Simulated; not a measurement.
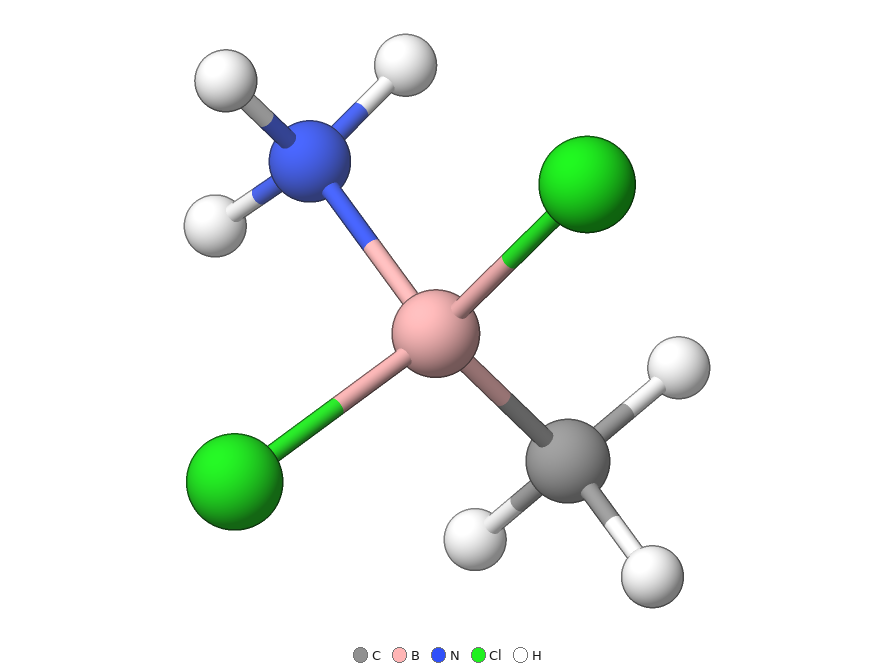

The picture shows the input geometry.

The calculation was set up as follows.

```yaml
crystal:
  periodic: [false, false, false]
  atoms:
    - {symbol: C, position_ang: [-1.212377, 0.255358, 0.570848]}
    - {symbol: B, position_ang: [0.011033, 0.415546, -0.424828]}
    - {symbol: N, position_ang: [1.148017, -0.694845, -0.083508]}
    - {symbol: Cl, position_ang: [-0.410789, 0.052032, -2.192188]}
    - {symbol: Cl, position_ang: [0.922468, 2.018010, -0.237700]}
    - {symbol: H, position_ang: [-1.975204, 1.001631, 0.340542]}
    - {symbol: H, position_ang: [-0.920395, 0.409158, 1.615262]}
    - {symbol: H, position_ang: [-1.690512, -0.726450, 0.486297]}
    - {symbol: H, position_ang: [1.926261, -0.581347, -0.728665]}
    - {symbol: H, position_ang: [1.493502, -0.572180, 0.865018]}
    - {symbol: H, position_ang: [0.773294, -1.634114, -0.190578]}
basis:
  gaussian: {orbitals: "6-31G*"}
hamiltonian: {xc: {name: PBE}, dispersion: d3bjatm}
md: {timestep: 0.5 fs, n_steps: 20, ensemble: nve, temperature: 1500, initial_velocities: maxwell_boltzmann, seed: 659}
```

Command:

```sh
dft run in.yaml --threads 4 --pin off --events-out ev --progress --plain --max-ram 10444MiB
```

What the program printed (its end):

```
mean field -28333.36985542 eV, -1041.2321371386 hartree, gradient 1.5e-5 eV, S^2 0.000000; 1 other end points of the search recorded, 0 dependent functions left out
the calculation of the forces begins
reference -28333.36988252 eV, -1041.2321381349 hartree; 29, 29 occupied and 66, 66 virtual orbitals, 1214 factors
md step    20: t =    10.00 fs  T =   961.5 K  F+E_penalty+E_count = -28333.65132839 eV  E_kin = 1.118587 eV  conserved = -28332.53274095 eV  (27 SCF iters, 3 dispersion substeps)
Total energy: -28333.65135550 eV, -1041.2424820760 hartree
Atom 0 at    -1.297455     0.367533     0.640504 Å, force     1.959588    -3.056195    -1.913997 eV/Å
Atom 1 at    -0.104450     0.443052    -0.455727 Å, force     1.099526     0.571423     1.704969 eV/Å
Atom 2 at     1.249647    -0.789280    -0.136399 Å, force     0.132166     0.930639     0.915647 eV/Å
Atom 3 at    -0.380383     0.069010    -2.159770 Å, force    -0.801192    -0.352915    -1.369965 eV/Å
Atom 4 at     0.905315     1.997318    -0.260113 Å, force     0.323896     0.293050     0.094233 eV/Å
Atom 5 at    -2.122871     0.903860     0.295337 Å, force    -1.667178     1.404536    -0.463088 eV/Å
Atom 6 at    -1.093291     0.475770     1.684076 Å, force     0.381585     0.450052     0.912639 eV/Å
Atom 7 at    -1.557246    -0.700120     0.450930 Å, force    -0.554280    -0.008599     0.547717 eV/Å
Atom 8 at     2.095860    -0.398926    -0.585097 Å, force    -0.276886     0.136817     0.014138 eV/Å
Atom 9 at     1.462338    -0.816192     0.876900 Å, force    -0.052500     0.052730    -0.170719 eV/Å
Atom 10 at     1.196064    -1.756448    -0.449787 Å, force    -0.544725    -0.421540    -0.271573 eV/Å
Dipole moment:     0.528940    -0.976690     0.472230 e Å
```

Self-consistency was reached.

The run behind this (11 atoms in its input) took 19 s of wall time on 4 threads of Arm Neoverse V2. The host was shared, so the time is rough. The program was a development build.
